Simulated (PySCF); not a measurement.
**C₃H₄F₄O: one change and its effect**

System: C₃H₄F₄O, SMILES COC(F)(F)C(F)F.
Method of the first run: GIAO PBE0/def2-SVP NMR shielding, non-relativistic, gas phase (PySCF 2.14.0).

The geometry comes from this level: PBE0-D3(BJ)/def2-SVP. Text and figures count atoms from 1; the logs count them from 0 in places.

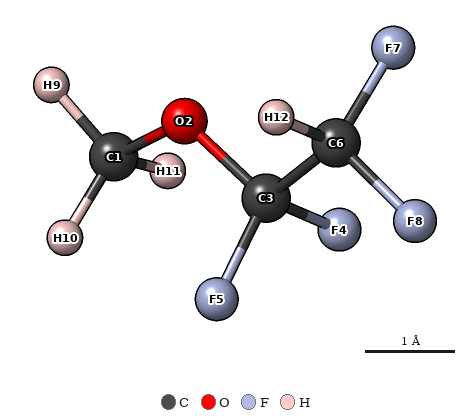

Figure 1. The structure as given in the input (ball-and-stick view, seen at a tilt; atoms are numbered from 1 in the order of the input). Bond lengths as drawn: C–C 1.53 Å, C–F 1.34 to 1.35 Å, C–H 1.10 Å and C–O 1.34 to 1.42 Å.

**Input file, the first run**
```
{"job": {"kind": "nmr", "xc": "PBE0", "basis": "def2-SVP", "pop": true}, "charge": 0, "multiplicity": 1}
C     -1.877325    -0.236412    -0.107310
O     -0.668479     0.473089     0.112585
C      0.450835    -0.262708     0.160545
F      0.617644    -1.002932    -0.953026
F      0.426204    -1.139457     1.192199
C      1.645386     0.673945     0.350838
F      1.748723     1.480929    -0.713962
F      2.763830    -0.057216     0.452727
H     -2.678960     0.510448    -0.093226
H     -2.049413    -0.974770     0.690381
H     -1.861372    -0.742918    -1.083303
H      1.510700     1.278483     1.263839
```

The first line tells a small driver script what to run in PySCF; the rest is the geometry in Å.

Hardware: 1 CPU thread, shared host.

**Output (the first run)**
```
coarse grid: 11168 points
cycle   1  E = -589.9947708340  dE =  1.259e+00  |g| = 1.073e+00  |ddm| = 3.519e+00
cycle   2  E = -589.7814115952  dE =  2.134e-01  |g| = 1.579e+00  |ddm| = 1.798e+00
cycle   3  E = -590.1914219179  dE = -4.100e-01  |g| = 5.389e-02  |ddm| = 1.093e+00
cycle   4  E = -590.1917669248  dE = -3.450e-04  |g| = 3.198e-02  |ddm| = 6.565e-02
cycle   5  E = -590.1919272736  dE = -1.603e-04  |g| = 9.871e-03  |ddm| = 2.906e-02
cycle   6  E = -590.1919437185  dE = -1.644e-05  |g| = 1.770e-03  |ddm| = 7.293e-03
cycle   7  E = -590.1919441996  dE = -4.810e-07  |g| = 4.280e-04  |ddm| = 1.469e-03
final grid: 112736 points
cycle   8  E = -590.2775482993  dE = -3.352e-05  |g| = 9.911e-03  |ddm| = 2.317e-02
cycle   9  E = -590.2775344622  dE =  1.384e-05  |g| = 1.345e-02  |ddm| = 1.546e-02
cycle  10  E = -590.2775665086  dE = -3.205e-05  |g| = 7.000e-04  |ddm| = 8.961e-03
cycle  11  E = -590.2775666094  dE = -1.008e-07  |g| = 2.077e-04  |ddm| = 7.480e-04
cycle  12  E = -590.2775666173  dE = -7.835e-09  |g| = 7.007e-05  |ddm| = 2.022e-04
cycle  13  E = -590.2775666180  dE = -7.362e-10  |g| = 1.795e-05  |ddm| = 5.445e-05
converged SCF energy = -590.2775666180

GIAO shielding tensors (ppm)
atom      isotropic    diamagn.    paramagn.     s11        s22        s33       span
  0 C      148.112     242.261     -94.149    122.537    128.305    193.493     70.956
  1 O      270.620     397.529    -126.909    213.826    282.048    315.986    102.161
  2 C       74.544     247.587    -173.043     58.958     78.910     85.765     26.807
  3 F      321.072     473.870    -152.799    224.119    351.880    387.216    163.097
  4 F      309.973     472.890    -162.917    210.118    336.430    383.370    173.252
  5 C       84.369     245.011    -160.641     66.655     88.906     97.547     30.892
  6 F      346.911     470.142    -123.231    254.744    361.829    424.161    169.417
  7 F      350.391     465.966    -115.576    257.821    365.150    428.201    170.380
  8 H       28.074      28.324      -0.250     24.006     26.006     34.211     10.205
  9 H       27.959      28.945      -0.986     23.388     26.331     34.157     10.769
 10 H       27.890      29.309      -1.419     23.233     26.396     34.039     10.806
 11 H       26.139      28.554      -2.415     24.335     25.166     28.917      4.582
```

For the second run the input was changed thus:
```diff
-"basis": "def2-SVP"
+"basis": "cc-pVDZ"
```

What does this change do to the results?

The total energy of the second run is 298.9 kcal/mol lower, which measures the change of settings and not a stability. The HOMO goes from −9.24 to −9.07 eV. The dipole moment goes from 2.61 to 2.51 D. Of all shieldings, the largest change is that of F8, by −5.0 ppm. The number of SCF iterations is the same.

**Output (the second run)**
```
coarse grid: 11168 points
cycle   1  E = -590.5501460865  dE =  1.350e+00  |g| = 1.078e+00  |ddm| = 5.974e+00
cycle   2  E = -590.3280990611  dE =  2.220e-01  |g| = 1.601e+00  |ddm| = 3.209e+00
cycle   3  E = -590.7462170098  dE = -4.181e-01  |g| = 5.714e-02  |ddm| = 1.937e+00
cycle   4  E = -590.7466117865  dE = -3.948e-04  |g| = 3.576e-02  |ddm| = 1.098e-01
cycle   5  E = -590.7468210074  dE = -2.092e-04  |g| = 9.888e-03  |ddm| = 4.956e-02
cycle   6  E = -590.7468374113  dE = -1.640e-05  |g| = 2.137e-03  |ddm| = 1.250e-02
cycle   7  E = -590.7468381045  dE = -6.932e-07  |g| = 4.749e-04  |ddm| = 2.775e-03
final grid: 112736 points
cycle   8  E = -590.7539432177  dE = -3.764e-05  |g| = 9.864e-03  |ddm| = 4.933e-02
cycle   9  E = -590.7539299851  dE =  1.323e-05  |g| = 1.336e-02  |ddm| = 2.942e-02
cycle  10  E = -590.7539615782  dE = -3.159e-05  |g| = 7.257e-04  |ddm| = 1.639e-02
cycle  11  E = -590.7539616843  dE = -1.061e-07  |g| = 2.348e-04  |ddm| = 1.484e-03
cycle  12  E = -590.7539616953  dE = -1.098e-08  |g| = 6.235e-05  |ddm| = 3.749e-04
cycle  13  E = -590.7539616958  dE = -5.650e-10  |g| = 1.995e-05  |ddm| = 9.098e-05
converged SCF energy = -590.7539616958

GIAO shielding tensors (ppm)
atom      isotropic    diamagn.    paramagn.     s11        s22        s33       span
  0 C      150.740     244.338     -93.599    125.084    130.394    196.740     71.656
  1 O      268.423     393.539    -125.116    212.912    277.681    314.676    101.765
  2 C       77.456     249.862    -172.406     63.254     81.864     87.249     23.996
  3 F      318.896     473.911    -155.015    223.285    347.766    385.637    162.351
  4 F      307.963     473.105    -165.142    209.375    332.404    382.110    172.735
  5 C       87.268     244.991    -157.723     69.553     92.277     99.975     30.422
  6 F      343.060     469.796    -126.736    250.840    358.587    419.754    168.915
  7 F      345.379     466.141    -120.761    252.573    362.797    420.769    168.196
  8 H       27.994      28.840      -0.846     24.005     25.906     34.072     10.068
  9 H       27.807      29.517      -1.710     23.176     26.112     34.134     10.958
 10 H       27.754      29.888      -2.134     23.005     26.234     34.024     11.019
 11 H       26.132      28.511      -2.379     24.271     25.191     28.935      4.664
```

**The two runs side by side**

```tsv
quantity	the first run	the second run
outcome	converged	converged
total energy (hartree)	−590.277567	−590.753962
HOMO (eV)	−9.24	−9.07
LUMO (eV)	2.08	2.08
dipole moment (D)	2.61	2.51
shielding of C1 (ppm)	148.1	150.7
shielding of O2 (ppm)	270.6	268.4
shielding of C3 (ppm)	74.5	77.5
shielding of F4 (ppm)	321.1	318.9
shielding of C6 (ppm)	84.4	87.3
shielding of F7 (ppm)	346.9	343.1
shielding of F8 (ppm)	350.4	345.4
SCF iterations	13	13
basis functions	132	132
wall time (shared host)	7.8 s	8.5 s
```
